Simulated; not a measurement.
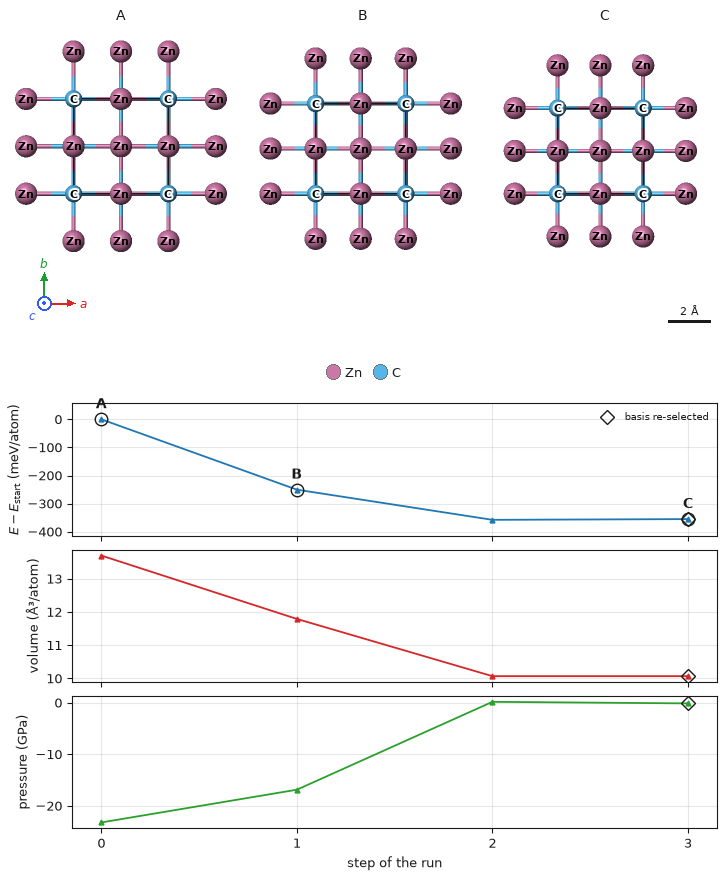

Frames of a relaxation of crystalline Zn3C4 (a generated structure, set up in Pm-3m) (coarse preliminary run), marked on the history of the run. A ball-and-stick model of the cell of the calculation, seen along the c axis.

Method: DFT PBE, scalar-relativistic, plane waves, PAW. Set-up: plane-wave cutoff 420 eV; k-point mesh 4 × 4 × 4; occupations gaussian; smearing width 0.1 eV; no spin polarisation; cell and atoms relaxed; force threshold 0.04 eV/Å; at most 70 steps.

Describe the path.

Answer. After 2 accepted moves (3 points after the start) the energy has fallen by 355 meV per atom. All forces vanish by symmetry, so only the cell relaxes. The pressure goes from −23.21 to −0.12 GPa. The SCF was repeated once at an unchanged geometry on a basis and grid sized afresh for the cell, which shifted the energy by 2.6 meV per atom at most. The atoms keep their places relative to the cell (all moves are under 0.005 Å). The drawn cell changes as follows: a = b = c 4.577 → 4.131 Å (−9.7 %); the volume changes by −26.5 %. Near-neighbour distances that change, for instance: C–Zn 2.289 → 2.065 Å. The space group stays Pm-3m (No. 221). The run took 9.5 s on 1 thread of Arm Neoverse V1, on a shared host, peak memory 0.35 GiB. Energy changes below include the shifts from bases selected anew. From step 0 to 1: volume −13.9 %, energy −250 meV per atom. From step 1 to 3: volume −14.6 %, energy −105 meV per atom.

```tsv
step	E − E(0), meV/atom	pressure, GPa	volume, Å³/atom	note
0	0.00	-23.21	13.699	
1	-250.38	-16.87	11.791	
2	-357.69	0.18	10.070	
3	-355.10	-0.12	10.070	same geometry, new basis
```
